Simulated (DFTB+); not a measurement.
**C₇H₈Zn: single-point calculation**

System: C₇H₈Zn, SMILES [CH3][Zn][c]1ccccc1.
Method: DFTB2, R-SCC, COSMO solvent acetone (DFTB+ 25.1).

The geometry comes from this level: GFN2-xTB.

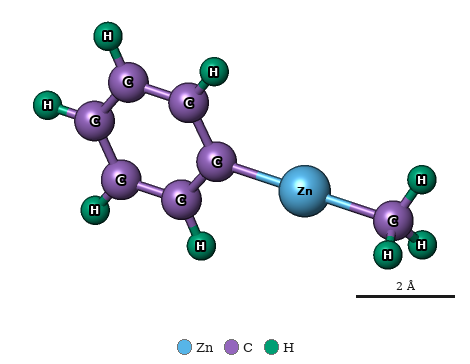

The input geometry (ball-and-stick view, seen at a tilt). Sticks mark near contacts.

The input (dftb_in.hsd)
```
Geometry = GenFormat {
  16 C
  Zn C H
     1  1     -0.010640     -0.034520      1.938240
     2  2     -0.013660     -0.060750      3.982280
     3  3      0.946770     -0.374950      4.380880
     4  3     -0.762010     -0.743500      4.374430
     5  3     -0.227110      0.920500      4.396270
     6  2     -0.002400     -0.001730     -0.090110
     7  2     -1.185240     -0.077660     -0.824500
     8  2     -1.182740     -0.053960     -2.210070
     9  2      0.012080      0.047010     -2.900150
    10  2      1.199820      0.123550     -2.194860
    11  2      1.187890      0.099220     -0.809440
    12  3     -2.135000     -0.157760     -0.307320
    13  3     -2.117000     -0.114840     -2.751100
    14  3      0.017370      0.065720     -3.980770
    15  3      2.139530      0.203050     -2.723860
    16  3      2.132340      0.160610     -0.279910
}

Hamiltonian = DFTB {
  SCC = Yes
  SlaterKosterFiles = Type2FileNames {
    Prefix = "slakos/"
    Separator = ""
    Suffix = ".spl"
    LowerCaseTypeName = Yes
  }
  MaxAngularMomentum {
    Zn = "d"
    C = "p"
    H = "s"
  }
  Charge = 0
  Filling = Fermi {
    Temperature [Kelvin] = 300
  }
  Solvation = Cosmo {
    Solvent = fromName {
      "acetone"
    }
    RadiiScaling {
      Zn = 1.1
      C = 1.1
      H = 1.1
    }
    AngularGrid = 26
    FreeEnergyShift [kcal/mol] = 0.0
    Solver = DomainDecomposition {
      MaxMoment = 10
      Accuracy = 1e-08
    }
  }
}

Options {
  WriteResultsTag = Yes
}

InputVersion = 25.1
```

Command:
```bash
dftb+ > dftb.out
```

Log
```
|  DFTB+ development version (commit: a23bfb2)

Reading input file 'dftb_in.hsd'
Parser version: 14

--------------------------------------------------------------------------------
Reading SK-files:
./slakos/znzn.spl
./slakos/znc.spl
./slakos/znh.spl
./slakos/cc.spl
./slakos/ch.spl
./slakos/hh.spl
Done.

Processed input in HSD format written to 'dftb_pin.hsd'

Starting initialization...
--------------------------------------------------------------------------------
OpenMP threads:              1
Chosen random seed:          476955669
Current stacksize:           unlimited
Mode:                        Static calculation
Self consistent charges:     Yes
SCC-tolerance:                 0.100000E-04
Max. scc iterations:                    100
Shell resolved Hubbard:      No
Spin polarisation:           No
Nr. of up electrons:            24.000000
Nr. of down electrons:          24.000000
Periodic boundaries:         No
Electronic solver:           Relatively robust
Mixer:                       Broyden mixer
Mixing parameter:                  0.200000
Nr. of chrg. vec. in memory:            100
Max. SCC-cycles:                        100
Electronic temperature:              0.950045E-03 H      0.258520E-01 eV
Initial charges:             Set automatically (system chrg:   0.000E+00)
Included shells:            Zn:  s, p, d
                             C:  s, p
                             H:  s
Solvation:                   conductor like screening model
Dielectric constant:           2.070000E+01
Free energy shift:             0.000000E+00 H      0.000000E+00 eV
Grid points:                   4.160000E+02 total            26 per atom
Solver:                      domain decomposition
SASA model:                  No
Solvated fields rescaled:    Yes
Extra options:
                             Mulliken analysis

--------------------------------------------------------------------------------

***  Geometry step: 0

 iSCC Total electronic   Diff electronic      SCC error
    1   -0.19776562E+02    0.00000000E+00    0.66303217E+00
    2   -0.19780185E+02   -0.19776562E+02    0.48198971E+00
    3   -0.19783777E+02   -0.36232586E-02    0.24278992E-01
    4   -0.19783810E+02   -0.35919007E-02    0.13278748E-01
    5   -0.19783813E+02   -0.33343547E-04    0.52749153E-02
    6   -0.19783814E+02   -0.30740067E-05    0.21388558E-02
    7   -0.19783815E+02   -0.99023830E-06    0.59959548E-03
    8   -0.19783815E+02   -0.76981756E-07    0.98487751E-04
    9   -0.19783815E+02   -0.19574827E-07    0.21609528E-04
   10   -0.19783815E+02   -0.19551649E-09    0.36244216E-05

Total Energy:                      -19.3607109913 H         -526.8318 eV
Extrapolated to 0K:                -19.3607109913 H         -526.8318 eV
Total Mermin free energy:          -19.3607109913 H         -526.8318 eV
Force related energy:              -19.3607109913 H         -526.8318 eV

Cavity information written to dftbp.cosmo

--------------------------------------------------------------------------------
--------------------------------------------------------------------------------
SCC                                    +       0.23 ( 99.1%)       0.24 ( 99.2%)
--------------------------------------------------------------------------------
Missing                                +       0.00 (  0.9%)       0.00 (  0.8%)
Total                                  =       0.24 (100.0%)       0.25 (100.0%)
--------------------------------------------------------------------------------
```

File band.out
```
 KPT            1  SPIN            1  KWEIGHT    1.0000000000000000
     1    -19.6690  2.00000
     2    -17.3498  2.00000
     3    -17.2654  2.00000
     4    -15.1237  2.00000
     5    -13.8806  2.00000
     6    -13.7729  2.00000
     7    -11.4807  2.00000
     8    -10.9388  2.00000
     9    -10.8743  2.00000
    10    -10.8319  2.00000
    11    -10.7468  2.00000
    12    -10.7457  2.00000
    13    -10.3591  2.00000
    14    -10.2059  2.00000
    15     -9.5133  2.00000
    16     -9.3480  2.00000
    17     -9.0151  2.00000
    18     -8.7947  2.00000
    19     -8.7809  2.00000
    20     -8.0360  2.00000
    21     -7.4767  2.00000
    22     -7.0451  2.00000
    23     -6.9807  2.00000
    24     -6.4983  2.00000
    25     -2.0391  0.00000
    26     -1.6117  0.00000
    27     -1.0381  0.00000
    28     -0.5196  0.00000
    29      0.2243  0.00000
    30      2.2262  0.00000
    31      8.4122  0.00000
    32      9.1069  0.00000
    33      9.1976  0.00000
    34      9.8240  0.00000
    35      9.8445  0.00000
    36     11.6812  0.00000
    37     13.4731  0.00000
    38     13.6900  0.00000
    39     15.7667  0.00000
    40     18.4291  0.00000
    41     18.9622  0.00000
    42     20.0307  0.00000
    43     20.3179  0.00000
    44     24.4621  0.00000
    45     27.4421  0.00000
```

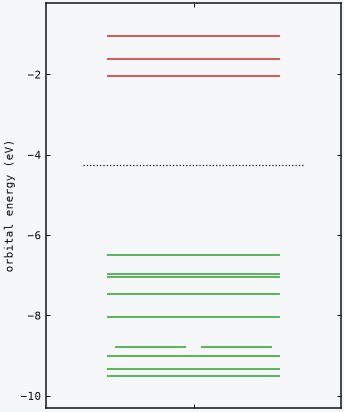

Orbital energies near the frontier; the dotted line parts filled from empty levels, and levels within 0.02 eV of each other stand side by side. Highest filled −6.50 eV, lowest empty −2.04 eV, 4.46 eV apart.

Key numbers

```json
{"quantity": "outcome", "value": "converged"}
{"quantity": "Mermin free energy", "value": "−19.360711 hartree"}
{"quantity": "solvation energy", "value": "−0.010867 hartree"}
{"quantity": "basis functions", "value": "45"}
{"quantity": "HOMO", "value": "−6.50 eV"}
{"quantity": "LUMO", "value": "−2.04 eV"}
{"quantity": "dipole moment", "value": "1.18 D"}
{"quantity": "hardware", "value": "1 thread of Intel Xeon (Sapphire Rapids), 32 GiB of memory available, shared host"}
{"quantity": "peak memory", "value": "0.074 GiB"}
```

Settings chosen away from the usual ones: angular_grid. These settings are looser than, or depart from, a standard set-up, so the numbers are not reference values for this system.

The DFTB+ run behind this (16 atoms in its input) took 0.3 s of wall time on one thread of Intel Xeon Platinum 8488C (Sapphire Rapids). The machine was shared with other jobs, which can slow a run.
